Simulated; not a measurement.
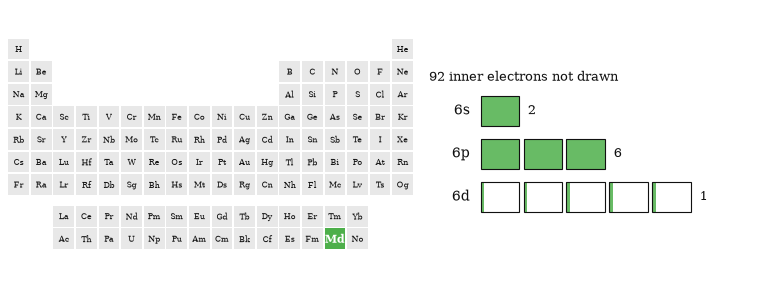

Figure 1. Left, the place of mendelevium in the periodic table; right, the outer shells as the input fills them: a box for each of the 2l + 1 orbitals, shaded by the share of the shell that is filled, with the electron count at the right.

# Atomic calculation, with input and output: Md

A free Md atom in the configuration [Rn] 5f14 6d1. Computed at this level: scalar-relativistic Kohn-Sham, SCAN, spin-unpolarised, spherical densities, finite nucleus (the in-house radial solver).

### Summary

```tsv
quantity	value
outcome	converged
total energy	−35613.5226 hartree
kinetic energy	43760.3340 hartree
electron–nucleus energy	−91910.3217 hartree
Hartree energy	13099.0679 hartree
exchange–correlation energy	−562.602749 hartree
radius at density 0.001 e/bohr³	4.07 bohr
SCF iterations	14
hardware	1 CPU thread, shared host
```

### The input
```
Z 101
configuration [Rn] 5f14 6d1
relativity scalar-relativistic
functional scan,scan
spin unpolarised
nucleus finite rms 5.8921 fm
c 137.035999084
```

Energies in input and log are in hartree, lengths in bohr (the nuclear radius in fm).

### Log
```
1s      1   2.0000       -5378.42575062
2s      1   2.0000       -1044.94371882
2p      1   6.0000        -835.71603452
3s      1   2.0000        -271.92451659
3p      1   6.0000        -214.88561056
3d      1  10.0000        -172.26038033
4s      1   2.0000         -73.05018188
4p      1   6.0000         -54.44907609
4d      1  10.0000         -38.12666499
4f      1  14.0000         -21.77513283
5s      1   2.0000         -16.71282906
5p      1   6.0000         -10.75706942
5d      1  10.0000          -5.13440289
5f      1  14.0000          -0.08598770
6s      1   2.0000          -2.14804202
6p      1   6.0000          -0.86677706
6d      1   1.0000          -0.01995389
Etot -35613.52259766463
Ekin 43760.334001388226
Encl -91910.32173296146
Eh 13099.067883193455
Exc -562.6027492848584
err 9.312631088995911e-06
it 14
```

### Orbitals

| orbital | occupation | energy (eV) | ⟨r⟩ (bohr) | outer maximum (bohr) |
| --- | --- | --- | --- | --- |
| 1s | 2 | −146354.4 | 0.01181 | 0.00677 |
| 2s | 2 | −28434.4 | 0.04948 | 0.0415 |
| 2p | 6 | −22741.0 | 0.04750 | 0.0366 |
| 3s | 2 | −7399.4 | 0.1280 | 0.118 |
| 3p | 6 | −5847.3 | 0.1345 | 0.124 |
| 3d | 10 | −4687.4 | 0.1232 | 0.102 |
| 4s | 2 | −1987.8 | 0.2747 | 0.263 |
| 4p | 6 | −1481.6 | 0.2999 | 0.285 |
| 4d | 10 | −1037.5 | 0.3101 | 0.288 |
| 4f | 14 | −592.532 | 0.2996 | 0.246 |
| 5s | 2 | −454.779 | 0.5570 | 0.533 |
| 5p | 6 | −292.715 | 0.6317 | 0.599 |
| 5d | 10 | −139.714 | 0.7285 | 0.665 |
| 6s | 2 | −58.451 | 1.249 | 1.13 |
| 6p | 6 | −23.586 | 1.631 | 1.39 |
| 5f | 14 | −2.340 | 1.149 | 0.809 |
| 6d | 1 | −0.543 | 7.316 | 3.26 |

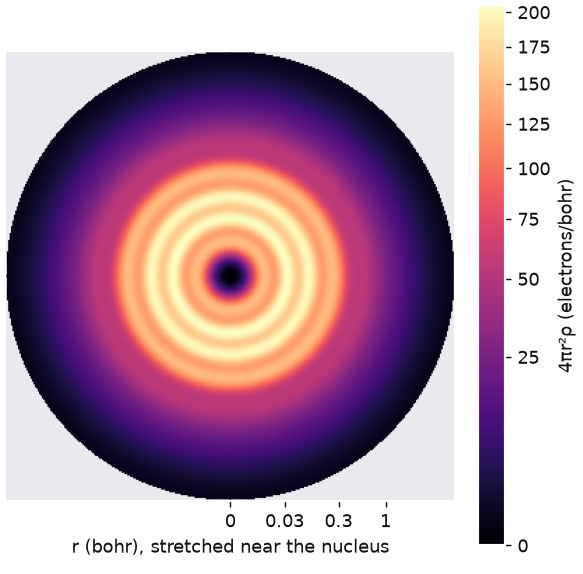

Figure 2. The radial density 4πr²ρ as a disc about the nucleus, with the radius drawn as r to the power 0.3. There are 5 maxima, at r = 0.00701, 0.0367, 0.105, 0.253 and 0.576 bohr, parted by minima at 0.0148, 0.0648, 0.182 and 0.515 bohr, inside which lie 1.8, 10.7, 30.3 and 63.6 electrons. The outermost maximum rises little above the minimum before it. The configuration has 6 principal shells, so not every shell has a maximum of its own.

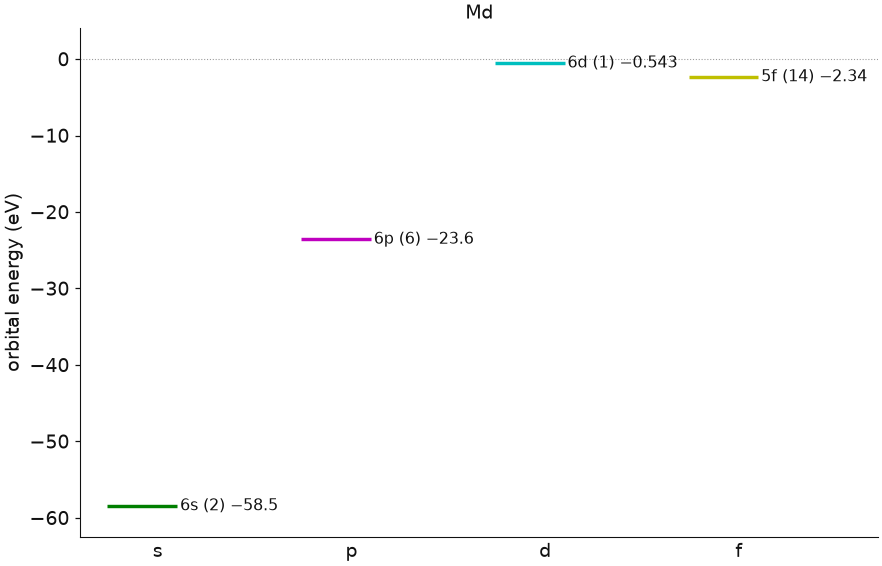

Figure 3. The outer levels are drawn (occupations in brackets). The highest occupied level is 6d at −0.543 eV. From the top down the occupied levels run 6d (−0.543 eV), 5f (−2.34 eV), 6p (−23.6 eV), 6s (−58.5 eV).

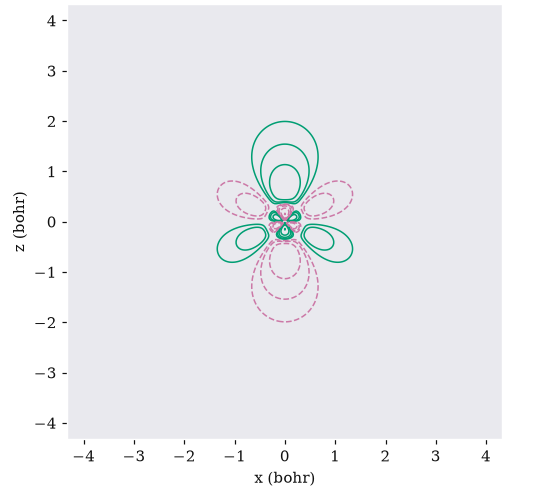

Figure 4. The 5f(z³) orbital. In the xz plane through the nucleus, contours of ψ are drawn, solid for positive and dashed for negative values, each about twice the one before. The radial function comes from the spherical calculation and is multiplied by a real spherical harmonic; the overall sign is chosen so that the largest lobe of P(r) is positive; at the scalar-relativistic level it is the large component. It has the nodal plane xy and two cones about z and 1 radial node, at r = 0.363 bohr. The outermost maximum of P² lies at 0.809 bohr, ⟨r⟩ = 1.15 bohr, 90 % of the charge lies within 1.90 bohr, and the eigenvalue is −2.34 eV, with 14 electrons in the shell.

Timing: the run behind this took 0.19 s of wall time on one thread (processor not recorded).
